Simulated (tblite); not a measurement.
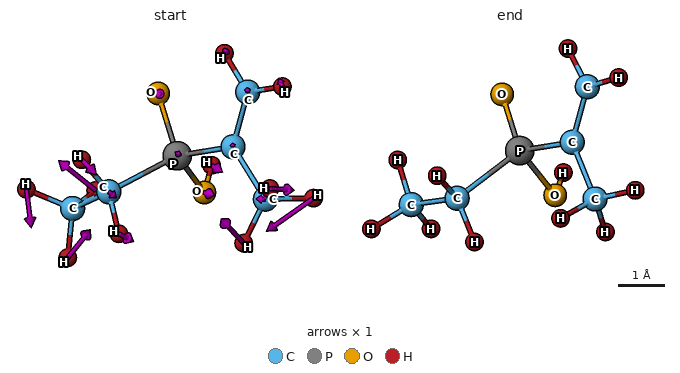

The structure of C₅H₁₁O₂P before (left) and after (right) a relaxation, at one scale. The purple arrows give the displacements, at their true length.

A ball-and-stick model, seen at a tilt.

Method: tblite, GFN2-xTB geometry optimisation, gas phase. 

> Summarise the run.

An H atom moves most after the best rigid fit: 1.35 Å. By element the largest moves are H 1.35 Å, O 0.34 Å, C 0.25 Å, P 0.16 Å. Among the contacts that change: O–P 1.689 → 1.623 Å, O–P 1.530 → 1.467 Å, C–P 1.783 → 1.826 Å, C–H 1.129 → 1.088 Å. Bond angles that change, for instance: O–P–C 106.0° → 115.7°, C–P–O 112.2° → 103.5°, C–C–C 117.1° → 125.7°. Groups turn about C–C by about 60°, C–C by about 50°, C–P by about 25°. Over 196 geometry steps the energy falls by 93.4 kJ/mol.

Run time: the GFN2-xTB geometry optimisation behind this (19 atoms in its input) took 1.3 s on one thread of Intel Xeon Platinum 8488C, with a peak memory of 0.18 GiB. The host was shared with other jobs, which can slow a run.
